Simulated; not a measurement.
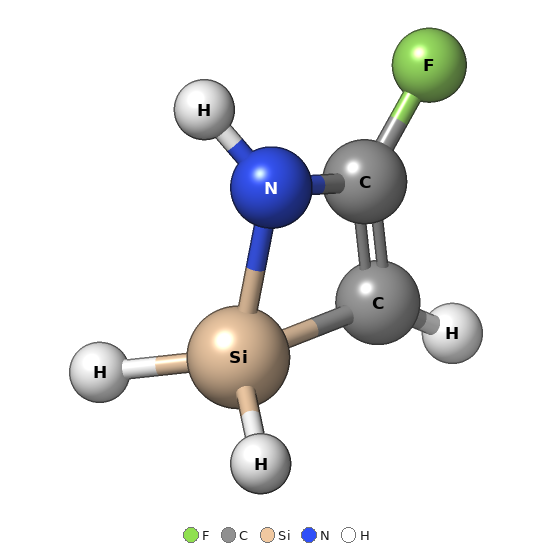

Starting geometry of the run.

The calculation was set up as follows.

```yaml
crystal:
  periodic: [false, false, false]
  atoms:
    - {symbol: F, position_ang: [0.395580, 1.314288, 1.914442]}
    - {symbol: C, position_ang: [0.262096, 0.531730, 0.856466]}
    - {symbol: C, position_ang: [1.197942, 0.091041, -0.006124]}
    - {symbol: Si, position_ang: [-0.216597, -0.669749, -0.884529]}
    - {symbol: N, position_ang: [-0.999272, 0.024008, 0.569262]}
    - {symbol: H, position_ang: [2.267941, 0.182732, 0.051145]}
    - {symbol: H, position_ang: [-0.693077, -0.042354, -2.142141]}
    - {symbol: H, position_ang: [-0.346634, -2.143439, -0.980754]}
    - {symbol: H, position_ang: [-1.779480, 0.665444, 0.605233]}
basis:
  gaussian: {orbitals: def2-SVP}
hamiltonian: {xc: {name: BLYP}, dispersion: d3bj}
md: {timestep: 1 fs, n_steps: 30, ensemble: nvt_langevin, temperature: 1500, initial_velocities: maxwell_boltzmann, friction: 0.01, seed: 97}
```

It was started with:

```sh
dft run in.yaml --threads 2 --pin off --events-out ev --progress --plain --max-ram 4352MiB
```

Output (its end):

```
mean field -14212.52763457 eV, -522.3007569731 hartree, gradient 2.5e-5 eV, S^2 0.000000; 1 other end points of the search recorded, 0 dependent functions left out
the calculation of the forces begins
reference -14212.52793310 eV, -522.3007679441 hartree; 23, 23 occupied and 71, 71 virtual orbitals, 1064 factors
md step    30: t =    30.00 fs  T =   732.7 K  F+E_penalty+E_count = -14212.93618583 eV  E_kin = 0.852428 eV  (32 SCF iters, 3 dispersion substeps)
Total energy: -14212.93648437 eV, -522.3157819261 hartree
Atom 0 at     0.339465     1.166099     2.017397 Å, force    -0.790567     1.265194     1.728314 eV/Å
Atom 1 at     0.081393     0.552078     0.892604 Å, force    -0.523967    -0.561999     0.379515 eV/Å
Atom 2 at     1.047448     0.071634     0.159135 Å, force    -1.528497    -1.656821    -3.687475 eV/Å
Atom 3 at    -0.293947    -0.681005    -0.973403 Å, force     1.082434    -0.522882     2.799350 eV/Å
Atom 4 at    -1.178053     0.155903     0.459700 Å, force    -0.910600    -1.080233    -0.098148 eV/Å
Atom 5 at     1.981905     0.260469     0.450523 Å, force     4.645238     0.232096     0.642923 eV/Å
Atom 6 at    -0.789200    -0.227223    -2.217434 Å, force    -0.335183     0.853285    -1.516708 eV/Å
Atom 7 at    -0.425828    -2.167523    -0.967191 Å, force     0.018977    -0.053779     0.065138 eV/Å
Atom 8 at    -1.585464     0.952570     0.031443 Å, force    -1.657836     1.525139    -0.312909 eV/Å
Dipole moment:    -0.033977     0.077158    -0.403363 e Å
```

The calculation finished and met its thresholds.

Cost: the calculation behind this (9 atoms in its input) took 47 s on 2 threads of Arm Neoverse V1. The host was shared, and the program was a development build.
